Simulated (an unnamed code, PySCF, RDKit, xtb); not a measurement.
# BSiAsH4: a search for the lowest isomer, part 3 of 3

Task: start from the formula BSiAsH4, draw up candidate structures, narrow them down in stages, and characterise the one that lies lowest at 298.15 K.

xtb, the unnamed code and PySCF; isolated molecules. The steps go on from the part before.

### 13 Density, orbitals and dipole (PBE0/def2-TZVPD)

Input file input.yaml:

```yaml
crystal:
  periodic: [false, false, false]
  atoms:
    - {symbol: As, position_ang: [-1.908690, 0.172361, -0.698312]}
    - {symbol: B, position_ang: [-2.193615, 1.420689, 0.590859]}
    - {symbol: Si, position_ang: [0.161713, 0.884538, 0.262734]}
    - {symbol: H, position_ang: [-2.482865, 2.227253, 1.413282]}
    - {symbol: H, position_ang: [0.844809, -0.283054, 0.886405]}
    - {symbol: H, position_ang: [-0.017056, 1.919653, 1.337258]}
    - {symbol: H, position_ang: [1.014792, 1.492881, -0.796036]}
basis:
  gaussian: {orbitals: def2-TZVPD}
hamiltonian: {xc: pbe0}
output: {forces: true, orbitals: {seedname: orbitals}}
```

On the command line:

```bash
dft run input.yaml --threads 1 --pin off --max-ram 2610MiB --events-out events.jsonl --progress --plain --runs-dir runs
```

What it wrote, cut to the lines that bear on the results:

```text
Warning: RAYON_NUM_THREADS=1 ignored (pool sized by the plan → 1); use --threads N
Functional definition: PBE0
  name "PBE0"
[...]
1102 factors; their error is unknown
[...]
mean field -69447.98567543 eV, -2552.1664000368 hartree, gradient 3.4e-5 eV, S^2 0.000000; 0 other end points of the search recorded, 0 dependent functions left out
[...]
reference -69447.98570858 eV, -2552.1664012550 hartree; 28, 28 occupied and 142, 142 virtual orbitals, 1102 factors
[...]
Atom 2 at     0.161713     0.884538     0.262734 Å, force    -0.137100     0.020374     0.007780 eV/Å
Atom 3 at    -2.482865     2.227253     1.413282 Å, force     0.038004    -0.117909    -0.120786 eV/Å
Atom 4 at     0.844809    -0.283054     0.886405 Å, force    -0.045183     0.082596    -0.050920 eV/Å
Atom 5 at    -0.017056     1.919653     1.337258 Å, force     0.004192    -0.048865    -0.051037 eV/Å
Atom 6 at     1.014792     1.492881    -0.796036 Å, force    -0.057743    -0.050023     0.074641 eV/Å
Dipole moment:     0.067096     0.088208     0.099913 e Å
```

Wall time 16 s (1 thread of AMD EPYC (Zen 3), shared host).

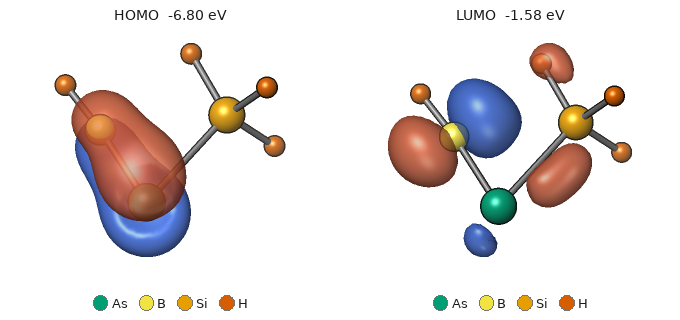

Frontier orbitals of this run, surfaces at ±0.2 Å^-3/2.

### 14 Frequencies after a tight-binding relaxation (GFN2-xTB)

Input file start.xyz:

```xyz
7
c671a
As    -1.908690     0.172361    -0.698312
B     -2.193615     1.420689     0.590859
Si     0.161713     0.884538     0.262734
H     -2.482865     2.227253     1.413282
H      0.844809    -0.283054     0.886405
H     -0.017056     1.919653     1.337258
H      1.014792     1.492881    -0.796036
```

On the command line:

```bash
xtb start.xyz --gfn 2 --ohess tight
```

What it wrote, cut to the lines that bear on the results:

```text
[...]
         ::                     SUMMARY                     ::
         :::::::::::::::::::::::::::::::::::::::::::::::::::::
         :: total energy              -7.312825576934 Eh    ::
         :: gradient norm              0.000011952178 Eh/a0 ::
         :: HOMO-LUMO gap              2.899216582640 eV    ::
         ::.................................................::
         :: SCC energy                -7.381250184194 Eh    ::
         :: -> isotropic ES            0.022360319025 Eh    ::
         :: -> anisotropic ES          0.000322589896 Eh    ::
         :: -> anisotropic XC          0.002448883136 Eh    ::
         :: -> dispersion             -0.004886596489 Eh    ::
         :: repulsion energy           0.068424607260 Eh    ::
         :: add. restraining           0.000000000000 Eh    ::
         :: total charge              -0.000000000000 e     ::
         :::::::::::::::::::::::::::::::::::::::::::::::::::::
[...]
          | TOTAL ENERGY               -7.312825576932 Eh   |
          | TOTAL ENTHALPY             -7.270935516096 Eh   |
          | TOTAL FREE ENERGY          -7.307567376633 Eh   |
          | GRADIENT NORM               0.000011849421 Eh/α |
[...]
```

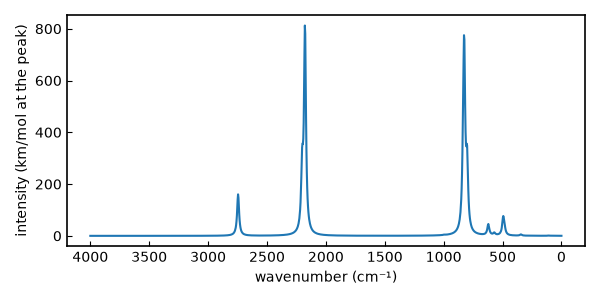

Harmonic infrared spectrum, unscaled, lines broadened by 10 cm⁻¹.

### 15 Electronic excitations (TD-PBE0/def2-SVPD)

An in-house driver calls PySCF's response routines at TD-PBE0/def2-SVPD; it has no typed input.

What it wrote:

```text
coarse grid: 28816 points
cycle   1  E = -2551.7516438733  dE = -6.840e-01  |g| = 2.078e-01  |ddm| = 3.093e+00
cycle   2  E = -2551.7490873975  dE =  2.556e-03  |g| = 1.849e-01  |ddm| = 7.228e-01
cycle   3  E = -2551.7597453635  dE = -1.066e-02  |g| = 1.092e-01  |ddm| = 4.942e-01
cycle   4  E = -2551.7636085438  dE = -3.863e-03  |g| = 1.567e-02  |ddm| = 1.688e-01
cycle   5  E = -2551.7636798443  dE = -7.130e-05  |g| = 7.953e-03  |ddm| = 3.938e-02
cycle   6  E = -2551.7637050338  dE = -2.519e-05  |g| = 9.814e-04  |ddm| = 1.456e-02
cycle   7  E = -2551.7637054169  dE = -3.831e-07  |g| = 1.487e-04  |ddm| = 1.979e-03
final grid: 57696 points
cycle   8  E = -2551.7636708742  dE = -7.990e-09  |g| = 1.963e-04  |ddm| = 1.468e-03
cycle   9  E = -2551.7636708328  dE =  4.138e-08  |g| = 3.934e-04  |ddm| = 8.857e-04
cycle  10  E = -2551.7636708880  dE = -5.514e-08  |g| = 2.055e-05  |ddm| = 6.057e-04
cycle  11  E = -2551.7636708881  dE = -1.796e-10  |g| = 6.240e-06  |ddm| = 4.407e-05
converged SCF energy = -2551.7636708881

Static polarisability (au): isotropic 76.653, principal 60.973 79.406 89.579

Singlet excitations
state   eV       nm        f      main configurations
  1   3.5764    346.7   0.00013   H->L 0.99
  2   4.6570    266.2   0.04127   H->L+1 0.79, H-1->L 0.17
  3   5.1282    241.8   0.01887   H->L+2 0.97
  4   5.6301    220.2   0.00000   H-1->L+1 0.97
  5   5.7339    216.2   0.01776   H-2->L 0.51, H-1->L 0.38
  6   6.1456    201.7   0.00554   H-2->L+1 0.64, H->L+3 0.32
  7   6.2721    197.7   0.04436   H->L+3 0.64, H-2->L+1 0.29
  8   6.3503    195.2   0.09964   H-2->L 0.36, H-1->L 0.31, H-1->L+2 0.12

Triplet excitations (Tamm-Dancoff, eV): 2.9572 3.1534 4.6852
```

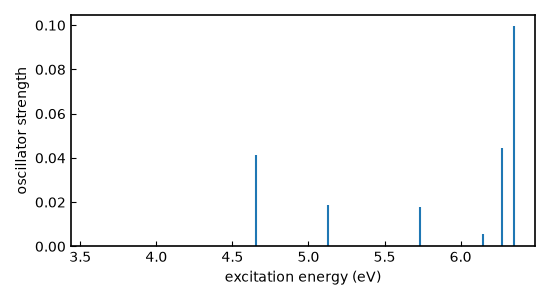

Vertical excitations as sticks.

The roots found:

```
excited state  energy (eV)  strength
            1        3.576    0.0001
            2        4.657    0.0413
            3        5.128    0.0189
            4        5.630    0.0000
            5        5.734    0.0178
            6        6.146    0.0055
            7        6.272    0.0444
            8        6.350    0.0996
```

### 16 NMR shieldings (GIAO PBE0/pcSseg-1)

An in-house driver calls PySCF's response routines at GIAO PBE0/pcSseg-1; it has no typed input.

What it wrote:

```text
coarse grid: 28816 points
cycle   1  E = -2551.8751720763  dE = -7.687e-01  |g| = 6.559e-01  |ddm| = 2.750e+00
cycle   2  E = -2551.8825849816  dE = -7.413e-03  |g| = 3.919e-01  |ddm| = 5.356e-01
cycle   3  E = -2551.8936067953  dE = -1.102e-02  |g| = 7.077e-02  |ddm| = 3.107e-01
cycle   4  E = -2551.8940542085  dE = -4.474e-04  |g| = 5.914e-02  |ddm| = 1.448e-01
cycle   5  E = -2551.8952369249  dE = -1.183e-03  |g| = 6.067e-03  |ddm| = 7.699e-02
cycle   6  E = -2551.8952495060  dE = -1.258e-05  |g| = 1.753e-03  |ddm| = 9.991e-03
cycle   7  E = -2551.8952505775  dE = -1.072e-06  |g| = 4.663e-04  |ddm| = 2.602e-03
final grid: 57696 points
cycle   8  E = -2551.8952344932  dE = -1.442e-09  |g| = 5.814e-04  |ddm| = 1.542e-03
cycle   9  E = -2551.8952344324  dE =  6.084e-08  |g| = 8.206e-04  |ddm| = 1.636e-03
cycle  10  E = -2551.8952345566  dE = -1.242e-07  |g| = 1.152e-04  |ddm| = 9.953e-04
cycle  11  E = -2551.8952345617  dE = -5.015e-09  |g| = 2.201e-05  |ddm| = 1.589e-04
cycle  12  E = -2551.8952345618  dE = -1.769e-10  |g| = 2.915e-06  |ddm| = 3.186e-05
converged SCF energy = -2551.8952345618

GIAO shielding tensors (ppm)
atom      isotropic    diamagn.    paramagn.     s11        s22        s33       span
  0 As    1745.463    2881.364   -1135.901    748.246   1964.951   2523.193   1774.947
  1 B       31.293     201.746    -170.453    -50.497    -39.886    184.262    234.758
  2 Si     479.195     879.849    -400.654    369.909    468.305    599.369    229.460
  3 H       27.229      28.533      -1.304     22.604     24.388     34.696     12.092
  4 H       27.224      28.562      -1.339     22.202     24.611     34.858     12.656
  5 H       26.212      28.951      -2.739     23.685     24.023     30.929      7.244
  6 H       27.224      28.198      -0.974     22.202     24.612     34.857     12.656
```

Isotropic shieldings, averaged over atoms that the bond graph makes equivalent (absolute, not shifts):

```
     atoms  shielding (ppm)
       As1           1745.5
        B2             31.3
       Si3            479.2
        H4            27.23
H5, H6, H7            26.89
```

### 17 The cation at the same geometry (PBE0/def2-TZVPD)

Edit input.yaml of step 13 so:

```diff
@@ -13,2 +13,3 @@
 hamiltonian: {xc: pbe0}
-output: {forces: true, orbitals: {seedname: orbitals}}
+total_charge: 1
+magnetization: {spin_polarized: true, initial_magnetization: 1}
```

On the command line:

```bash
dft run input.yaml --threads 1 --pin off --max-ram 2610MiB --events-out events.jsonl --progress --plain --runs-dir runs
```

What it wrote, cut to the lines that bear on the results:

```text
Warning: RAYON_NUM_THREADS=1 ignored (pool sized by the plan → 1); use --threads N
[... 2 set-up lines as earlier in the session ...]
[...]
1102 factors; their error is unknown
[...]
mean field -69439.19347050 eV, -2551.8432924650 hartree, gradient 1.9e-5 eV, S^2 0.753680; 0 other end points of the search recorded, 0 dependent functions left out
reference -69439.19350348 eV, -2551.8432936770 hartree; 28, 27 occupied and 142, 143 virtual orbitals, 1102 factors
Total energy: -69439.19350348 eV, -2551.8432936770 hartree
```

Run time: 25 s. Hardware: 1 thread of AMD EPYC (Zen 3), shared host; peak memory 0.47 GiB.

Difference from the parent: 8.79 eV.

### 18 The anion at the same geometry (PBE0/def2-TZVPD)

Edit input.yaml of step 17 so:

```diff
@@ -1 +1,4 @@
+basis:
+  gaussian:
+    orbitals: def2-TZVPD
 crystal:
@@ -10,6 +13,9 @@
     - {symbol: H, position_ang: [1.014792, 1.492881, -0.796036]}
-basis:
-  gaussian: {orbitals: def2-TZVPD}
-hamiltonian: {xc: pbe0}
-total_charge: 1
-magnetization: {spin_polarized: true, initial_magnetization: 1}
+total_charge: -1
+magnetization:
+  spin_polarized: true
+  initial_magnetization: 1
+hamiltonian:
+  xc: {name: PBE0}
+scf:
+  lower_state_search: "off"
```

On the command line:

```bash
dft run input.yaml --threads 1 --pin off --max-ram 2610MiB --events-out events.jsonl --progress --plain --runs-dir runs
```

What it wrote, cut to the lines that bear on the results:

```text
Warning: RAYON_NUM_THREADS=1 ignored (pool sized by the plan → 1); use --threads N
[... 2 set-up lines as earlier in the session ...]
[...]
1102 factors; their error is unknown
[...]
mean field -69447.91512124 eV, -2552.1638072181 hartree, gradient 8.7e-6 eV, S^2 0.760206; 0 other end points of the search recorded, 0 dependent functions left out
reference -69447.91516466 eV, -2552.1638088136 hartree; 29, 28 occupied and 141, 142 virtual orbitals, 1102 factors
Total energy: -69447.91516466 eV, -2552.1638088136 hartree
Checks for a lower state left out: stability, starts, cluster_reference, orbital_swaps, neighbouring_geometries, increment
```

It took 19 s on 1 thread of AMD EPYC (Zen 3), shared host.

Parent less the species with the added electron: -0.07 eV. The extra electron isn't bound at this geometry, so the number measures the basis, not the molecule.

### 19 The triplet at the same geometry (PBE0/def2-TZVPD)

Edit input.yaml of step 18 so:

```diff
@@ -1,4 +1 @@
-basis:
-  gaussian:
-    orbitals: def2-TZVPD
 crystal:
@@ -13,9 +10,5 @@
     - {symbol: H, position_ang: [1.014792, 1.492881, -0.796036]}
-total_charge: -1
-magnetization:
-  spin_polarized: true
-  initial_magnetization: 1
-hamiltonian:
-  xc: {name: PBE0}
-scf:
-  lower_state_search: "off"
+basis:
+  gaussian: {orbitals: def2-TZVPD}
+magnetization: {spin_polarized: true, initial_magnetization: 2}
+hamiltonian: {xc: pbe0}
```

On the command line:

```bash
dft run input.yaml --threads 1 --pin off --max-ram 2610MiB --events-out events.jsonl --progress --plain --runs-dir runs
```

What it wrote, cut to the lines that bear on the results:

```text
Warning: RAYON_NUM_THREADS=1 ignored (pool sized by the plan → 1); use --threads N
[... 2 set-up lines as earlier in the session ...]
[...]
1102 factors; their error is unknown
[...]
mean field -69445.03320856 eV, -2552.0578988806 hartree, gradient 6.9e-6 eV, S^2 2.010491; 2 other end points of the search recorded, 0 dependent functions left out
reference -69445.03324563 eV, -2552.0579002429 hartree; 29, 27 occupied and 141, 143 virtual orbitals, 1102 factors
Total energy: -69445.03324563 eV, -2552.0579002429 hartree
```

Wall time 85 s (1 thread of AMD EPYC (Zen 3), shared host); peak memory 0.72 GiB.

It lies 2.95 eV above the singlet.

### 20 Stability of the closed-shell solution (PBE0/def2-SVP)

Input file input.py:

```python
from pyscf import gto, dft

mol = gto.Mole()
mol.atom = [
    ('As', (-1.908690, 0.172361, -0.698312)),
    ('B', (-2.193615, 1.420689, 0.590859)),
    ('Si', (0.161713, 0.884538, 0.262734)),
    ('H', (-2.482865, 2.227253, 1.413282)),
    ('H', (0.844809, -0.283054, 0.886405)),
    ('H', (-0.017056, 1.919653, 1.337258)),
    ('H', (1.014792, 1.492881, -0.796036)),
]
mol.verbose = 3
mol.max_memory = 1860
mol.basis = 'def2-svp'
mol.build()

ks = dft.RKS(mol, xc='pbe0')
ks = ks.density_fit(auxbasis='def2-universal-jkfit')
ks.grids.level = 3
ks.max_cycle = 100
ks.kernel()
if not ks.converged:
    ks = ks.newton().run(ks.mo_coeff, ks.mo_occ)

energy = ks.e_tot
print(f'total energy: {energy:.8f} hartree')
mo_i, mo_e, stable_i, stable_e = ks.stability(internal=True, external=True, return_status=True)
print('stable: internal', stable_i, 'external', stable_e)
```

On the command line:

```bash
OMP_NUM_THREADS=1 python input.py
```

What it wrote:

```text
converged SCF energy = -2551.75912575223
total energy: -2551.75912575 hartree
<class 'pyscf.df.df_jk.DFRKS'> wavefunction is stable in the internal stability analysis
<class 'pyscf.df.df_jk.DFRKS'> wavefunction is stable in the real -> complex stability analysis
<class 'pyscf.df.df_jk.DFRKS'> wavefunction is stable in the RHF/RKS -> UHF/UKS stability analysis
stable: internal True external True
```

### 21 Results

The summary covers parts 1 to 3.

```
                                                      quantity                                                                                value
                                        lowest structure found                                                            B=[As][SiH3], singlet, Cs
                                                 next finalist                                      B[As]=[SiH2], singlet, 3.9 kcal/mol higher in G
                     share at equilibrium, among the finalists                                                                               99.9 %
                                                        funnel  54 starts, 38 minima at GFN2-xTB, 19 screening runs, 2 rescued, 6 relaxed, 3 ranked
harmonic wavenumbers, lowest and highest (PBE0-D3(BJ)/pcseg-1)                                                                    210 and 2802 cm⁻¹
                           rotational constants, same geometry                                                         0.4068, 0.1249, 0.09894 cm⁻¹
                               dipole moment (PBE0/def2-TZVPD)                                                                               0.72 D
                                 HOMO energy (PBE0/def2-TZVPD)                                                                             -6.80 eV
                                 LUMO energy (PBE0/def2-TZVPD)                                                                             -1.58 eV
                               HOMO–LUMO gap (PBE0/def2-TZVPD)                                                                              5.21 eV
                         lowest excitation (TD-PBE0/def2-SVPD)                                                                  3.58 eV (f = 0.000)
                  strongest of the states computed, same level                                                                  6.35 eV (f = 0.100)
           lowest triplet excitation, same level, Tamm-Dancoff                                                                              2.96 eV
                                    vertical ionisation energy                                                                              8.79 eV
                                    vertical electron affinity                                   -0.07 eV (unbound: the value depends on the basis)
                                 vertical triplet less singlet                                                                             +2.95 eV
```

**Reading.** `B=[As][SiH3]` comes out lowest. The margin, 3.9 kcal/mol, is modest. r2SCAN-D4/def2-SVP, PBE0-D3(BJ)/pcseg-1 and MP2/def2-TZVP already put its bonding pattern lowest among the structures in one piece; HF/def2-TZVP favours the singlet B[As]=[SiH2]. 6 minima inside the window were never screened. The search is not exhaustive (a finite list of starts, one conformer a finalist), so a lower isomer can't be ruled out. Patterns outside the rules of the enumeration were met only by chance. The lowest isomer need not be the one that is made and kept in a bottle, which depends on barriers.
